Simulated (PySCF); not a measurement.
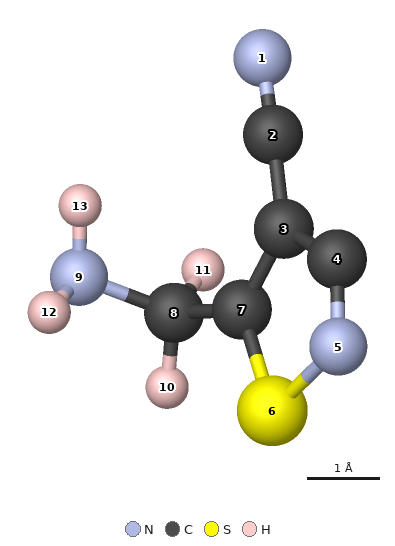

Figure 1. The structure as given in the input (ball-and-stick view, seen at a tilt; atoms are numbered from 1 in the order of the input). Bond lengths as drawn: C–C 1.39 to 1.50 Å, C–H 1.09 Å, C–N 1.15 to 1.45 Å, C–S 1.73 Å, H–N 1.01 Å and N–S 1.68 Å.

**Run report: C₅H₄N₃S, EPR calculation**

C₅H₄N₃S, multiplicity 2, SMILES N#Cc1[c]nsc1CN, computed with UKS B3LYP, pcH-1 on C H N S, non-relativistic, mean-field spin-orbit, GIAO (PySCF 2.14.0).

It belongs to a series of runs on one base structure; here: H removed from aryl C.

**Input**
```
{"job": {"kind": "epr", "basis": "pcH-1"}, "charge": 0, "multiplicity": 2}
N      0.316063     2.995600    -0.425822
C      0.712633     1.928147    -0.290642
C      1.171350     0.616295    -0.110621
C      2.475769     0.205500     0.230605
N      2.725035    -1.015011     0.376974
S      1.345252    -1.931908     0.101209
C      0.389212    -0.526046    -0.227026
C     -1.084941    -0.593744    -0.496363
N     -1.901439    -0.182464     0.626028
H     -1.348526    -1.624939    -0.749661
H     -1.334404     0.051494    -1.344559
H     -1.691417    -0.724149     1.456866
H     -1.778976     0.801714     0.835285
```

The first line tells a small driver script what to run in PySCF; the rest is the geometry in Å.

Command:
```bash
OMP_NUM_THREADS=1 python <driver script> task.json out
```

**What the program printed**
```
UKS, coarse grid
  cycle   1  E = -755.19863912  |g| = 4.36e-01
  cycle   2  E = -754.93014787  |g| = 8.81e-01
  cycle   3  E = -755.27182185  |g| = 1.64e-01
  cycle   4  E = -755.28113461  |g| = 7.77e-02
  cycle   5  E = -755.28394966  |g| = 2.32e-02
  cycle   6  E = -755.28418682  |g| = 9.97e-03
  cycle   7  E = -755.28424007  |g| = 3.05e-03
  cycle   8  E = -755.28424678  |g| = 2.22e-03
  cycle   9  E = -755.28424999  |g| = 9.92e-04
UKS, final grid
  cycle   1  E = -755.28421048  |g| = 1.88e-03
  cycle   2  E = -755.28420396  |g| = 4.18e-03
  cycle   3  E = -755.28421243  |g| = 2.90e-04
  cycle   4  E = -755.28421249  |g| = 1.93e-04
  cycle   5  E = -755.28421256  |g| = 1.54e-04
  cycle   6  E = -755.28421259  |g| = 6.77e-05
  cycle   7  E = -755.28421259  |g| = 2.16e-05
E = -755.28421259 Eh   <S^2> = 0.7559 (exact 0.7500)
g shifts (ppm)      1          2          3
  rmc          -201       -201       -201
  gc              8       -109         29
  oz_so       -3332      -1438         -5
  total       -3524      -1748       -177
hyperfine (MHz)  atom isotope    a_iso     a_fc   dipolar eigenvalues
    0   14N      -0.19      -0.20     -0.41     -0.10      0.50
    1   13C      -1.26      -1.26     -1.13     -0.88      2.01
    2   13C     103.11     103.08    -11.52     -7.96     19.48
    3   13C     553.56     554.08    -64.87    -52.18    117.05
    4   14N     121.45     121.50     -4.76     -0.15      4.91
    5   33S      35.93      35.97    -18.79    -16.97     35.76
    6   13C      13.99      13.99     -3.06     -2.03      5.09
    7   13C      -0.97      -0.97     -0.90     -0.36      1.26
    8   14N       0.20       0.19     -0.08     -0.02      0.10
    9    1H      12.45      12.45     -1.68     -0.07      1.74
   10    1H       3.27       3.26     -1.22     -0.88      2.10
   11    1H      -0.09      -0.09     -0.89     -0.69      1.58
   12    1H       0.35       0.35     -0.94     -0.74      1.68
```

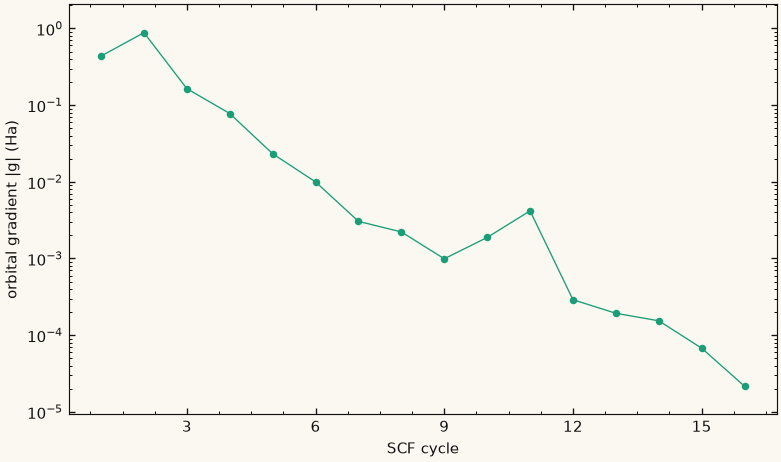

Figure 2. Convergence of the self-consistent field: orbital gradient |g| against the SCF cycle. All cycles printed in the log are drawn one after another.

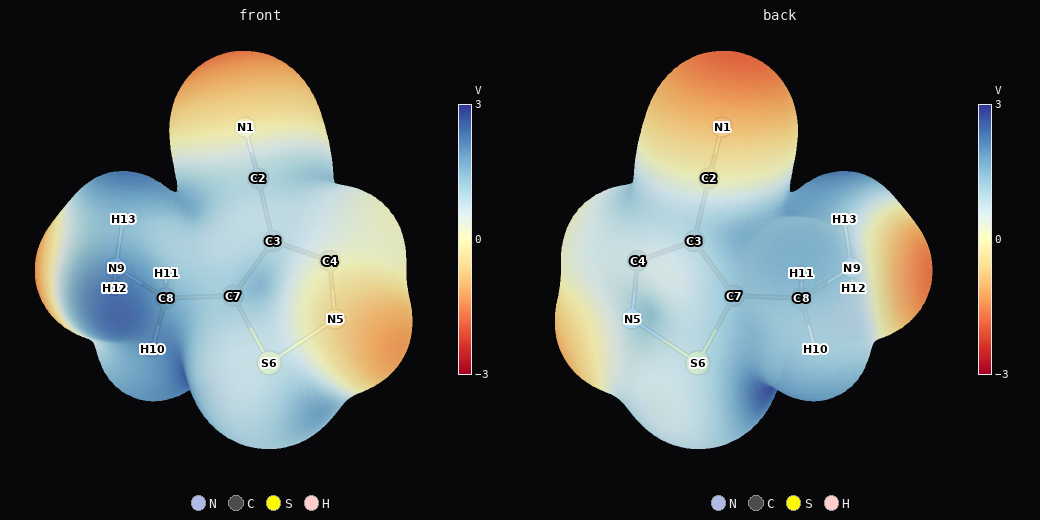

Figure 3. The electrostatic potential painted on the density surface at 0.004 e/bohr³, seen at a tilt and from behind; red is negative and blue positive.

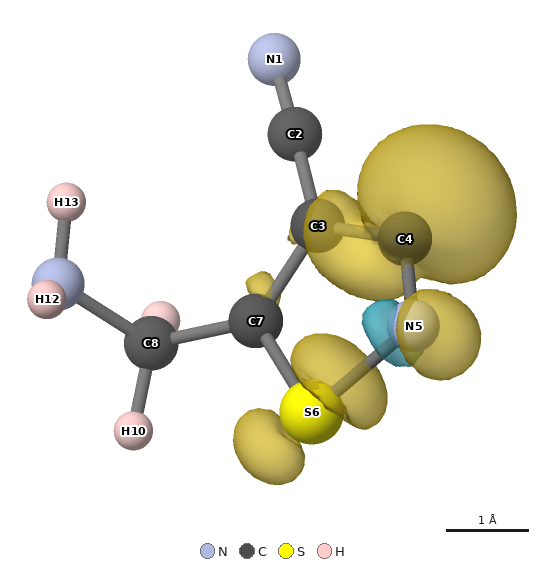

Figure 4. Isosurfaces of the spin density (α minus β) at +0.03 (yellow) and −0.03 e/Å³ (cyan), seen at a tilt. The unpaired spin (1 electron) lies mostly on C4 (about 0.7), S6 (about 0.1), N5 (about 0.1) and C3 (about 0.1), in electrons by Hirshfeld's partition.

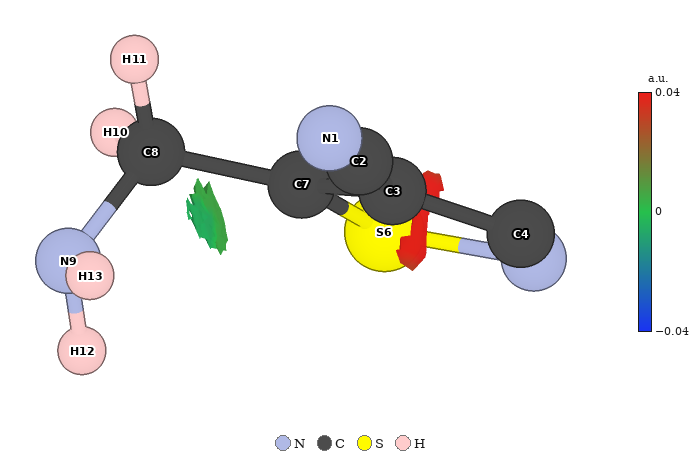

Figure 5. Non-covalent interaction (NCI) plot: the surface where the reduced density gradient is 0.5, for densities under 0.05 a.u., coloured by sign(λ₂)ρ; seen from the side. Between H13 and N9 on one side and C2 and C3 on the other: a weak, van der Waals-like contact (green); inside the ring or cage of C3, C4, N5, S6 and C7: steric crowding (red).

**Key numbers**

```tsv
quantity	value
outcome	converged
total energy	−755.284213 hartree
⟨S²⟩	0.756
isotropic g	2.0005
hardware	1 CPU thread, shared host
wall time	1.9 min
peak memory	1.1 GiB
```

Hardware used: one thread of Arm Neoverse V1. The machine was shared with other jobs.
